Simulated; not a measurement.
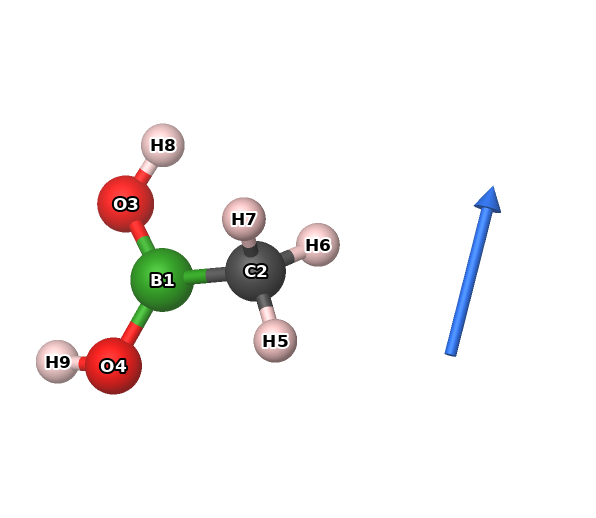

The arrow beside the molecule shows the direction of the dipole moment, from the negative to the positive end (its length means nothing). The computed structure is the end point of a PBE0-D4/def2-TZVP optimisation. Method: RKS PBE0-D4/def2-TZVP.

### How large is the dipole moment?

1.53 D; it points from the side of O4, H9 to the side of H8 (the outermost atoms at the two ends).

Run time: the PBE0-D4/def2-TZVP vibrational analysis behind this (9 atoms in its input) took 30 s of wall time on 8 threads of Arm Neoverse V1. The host was shared, and the program was a development build.
